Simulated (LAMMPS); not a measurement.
# How amorphous SnO₂ is made in a simulation

108 atoms are held at 5000 K as a melt and then, over the shaded 94 ps, cooled to 300 K at 50 K/ps at fixed volume, with the pair potential of Pedone and co-workers (2006) in LAMMPS; after 10 ps more at zero pressure the cell has 6.50 g/cm³. Dots are single snapshots, and so few atoms make the temperature jump about.

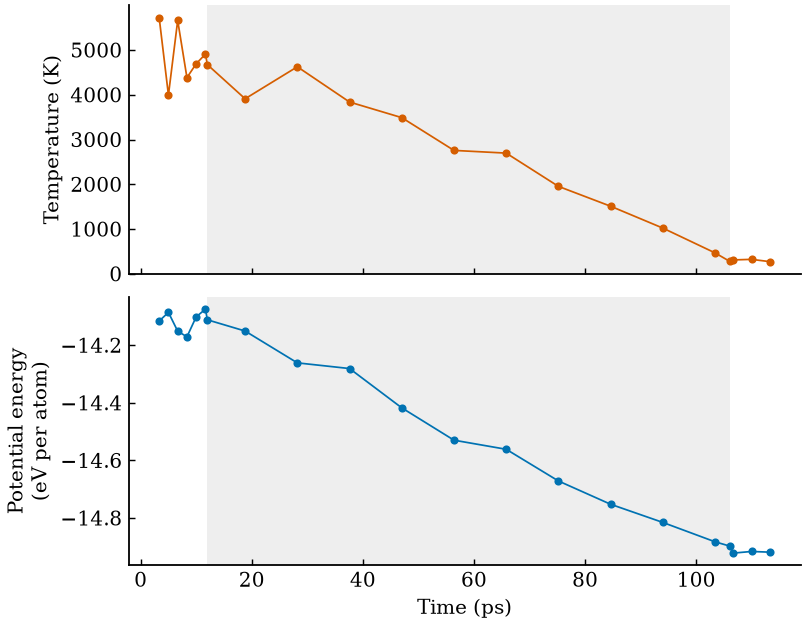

From the melt to the end the potential energy falls by 0.80 eV per atom. Atoms that swing about fixed places lose 3/2 k_B of it for each kelvin, 0.57 eV from the mean 4719 K of the melt to 297 K; the other 0.23 eV goes with the change of structure, and with the wider swings of a melt. 50 K/ps is 5 × 10¹³ K/s, far faster than a laboratory can cool a melt.

Run time: 24 s on 1 thread of Arm Neoverse V2, shared host (LAMMPS, preparing the cell, SnO2, 108 atoms).
